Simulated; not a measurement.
# Electron bands of 1T-ZrS₂ bilayer in an electric field

1T-ZrS₂ bilayer, a = 3.646 Å in the plane. Computed with PBE (a plane-wave cutoff of 420 eV and 18 × 18 × 1 k-points). The field stands at right angles to the layer. Each panel has its zero at its own valence-band top.

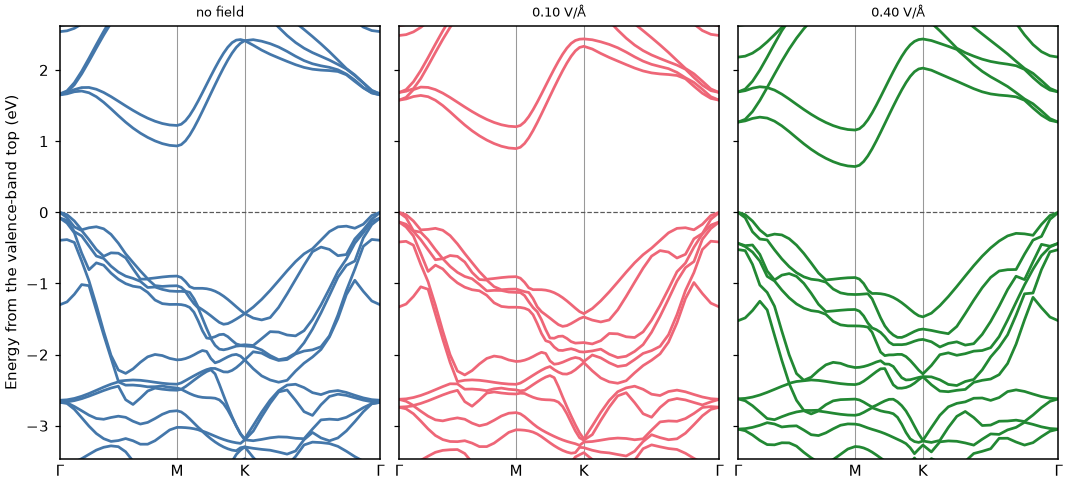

| field | gap on the path (eV) | smallest vertical gap (eV) | valence top | conduction bottom |
| --- | --- | --- | --- | --- |
| no field | 0.93 | 1.65 | Γ | M |
| 0.10 V/Å | 0.90 | 1.58 | Γ | M |
| 0.40 V/Å | 0.64 | 1.27 | Γ | M |

The gap on this path is largest with no field, 0.93 eV, and smallest with 0.40 V/Å, 0.64 eV. Gaps from PBE tend to fall short of measured ones, often by a third or more.

Measured cost of the runs behind these results (PBE-D3(BJ), ZrS2, 6 atoms, k-mesh 18×18×1, cutoff 420 eV), all on 4 threads of Intel Xeon at 2.50GHz (Skylake/Cascade Lake), shared host:

| run | runs | wall time |
| --- | --- | --- |
| SCF, bands and DOS | 1 | 30 s |
| SCF and bands | 2 | 32 to 78 s each |
